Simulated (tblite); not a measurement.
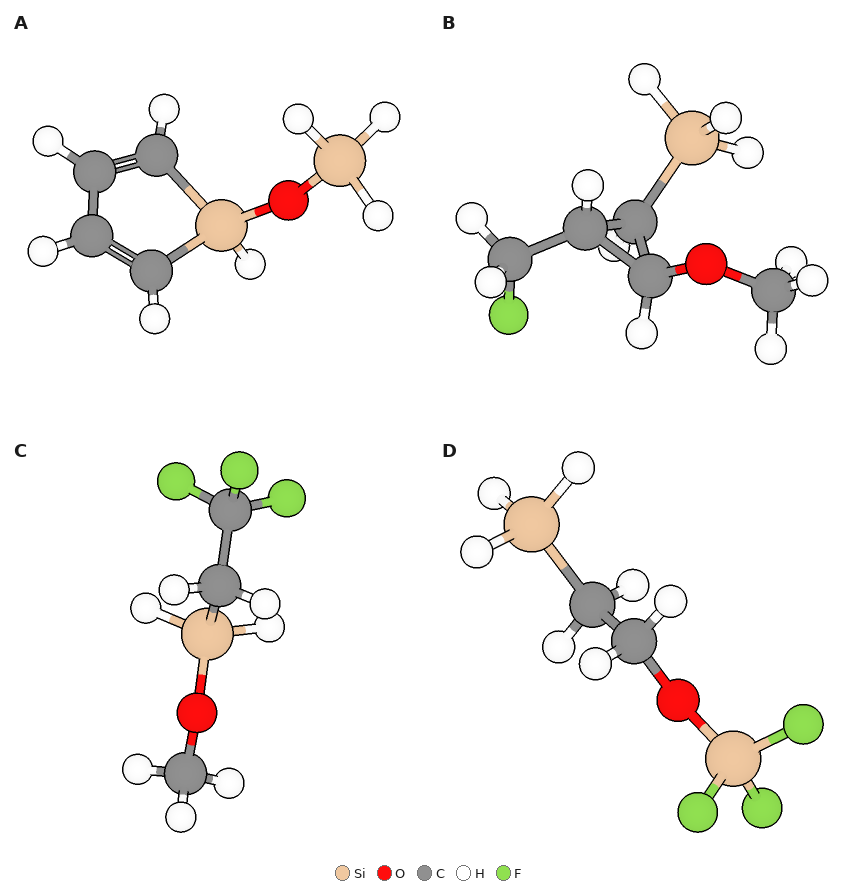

Simulated data, not a measurement (program: tblite).

```xyz
15
charge 0, multiplicity 1
C    -2.8615   -0.2695    0.2590
O    -1.4969   -0.5224    0.1030
Si   -0.2658    0.5072    0.2842
C     1.1987   -0.6391   -0.1087
C     2.4582    0.1481    0.0067
F     2.6399    0.6652    1.2355
F     2.5021    1.1921   -0.8410
F     3.5669   -0.5745   -0.2505
H    -3.4011   -1.1949    0.0589
H    -3.1924    0.5019   -0.4383
H    -3.0776    0.0652    1.2749
H    -0.1646    1.0246    1.6500
H    -0.3207    1.6204   -0.6652
H     1.1476   -1.0417   -1.1184
H     1.2628   -1.4747    0.5854
```

Which picture belongs to the input above?

C. The file holds C3H7F3OSi, `CO[SiH2]CC(F)(F)F`.

Time and hardware: 4 timed runs behind this (inputs of 15 to 19 atoms) needed 0.77 to 1.2 s of wall time each, on one thread of Arm Neoverse N1. The hosts were shared with other jobs.
